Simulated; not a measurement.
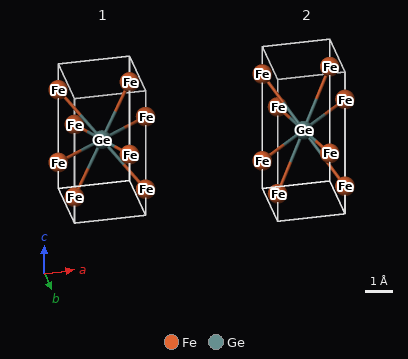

Two geometries of a crystal of Fe₂Ge (a generated structure, set up in P4/mmm), drawn at one scale. One is the start of a relaxation, the other its converged end. Style: ball-and-stick. Shown: the cell of the calculation, from a free direction.

These are results of an electronic-structure code, DFT PBE, scalar-relativistic, plane waves, PAW, not measurements. Settings: plane-wave cutoff 420 eV; k-point mesh 16 × 16 × 10; occupations gaussian; smearing width 0.1 eV; collinear spin; cell and atoms relaxed; force threshold 0.01 eV/Å; at most 80 steps.

> Which of the two is the end point?

Structure 2 is the relaxed one. The largest moves relative to the cell, 0.086 Å, are those of Fe atoms. Ge stays in place. The drawn cell changes as follows: a = b 2.730 → 2.586 Å (−5.3 %), c 5.333 → 6.077 Å (+13.9 %); the volume changes by +2.2 %. Some distances before and after: Fe–Fe 2.730 → 2.586 Å, Ge–Ge 2.730 → 2.586 Å, Fe–Fe 2.221 → 2.360 Å, Fe–Ge 2.480 → 2.607 Å. Bond angles that change, for instance: Ge–Fe–Ge 102.3° → 89.1°, Ge–Fe–Ge 66.8° → 59.5°, Fe–Fe–Ge 128.9° → 135.5°. The space group stays P4/mmm (No. 123). The energy falls by 21.1 meV per atom in 12 accepted moves (15 points after the start). Largest force component: 0.022 eV/Å at the start, 0.00025 eV/Å at the end. The pressure goes from −0.42 to −0.01 GPa. The line search rejected the trial step at point 7 of the run. At 2 points the geometry stayed and the basis and grid were re-selected for the new cell (energy shift of 3.5 meV per atom at most each time). The run may lie on a higher electronic state than the lowest, so the end point isn't shown to be the ground-state structure.

The PBE cell relaxation behind this (3 atoms in its input) took 28 min of wall time on one thread of AMD EPYC 7R43 (Zen 3), with a peak memory of 0.81 GiB. Launch command: `dft run input.yaml --threads 1 --pin off --max-ram 2560MiB --backend cpu --events-out ev --progress --plain --runs-dir out`. The host was shared, so the time is rough. The program was a development build.
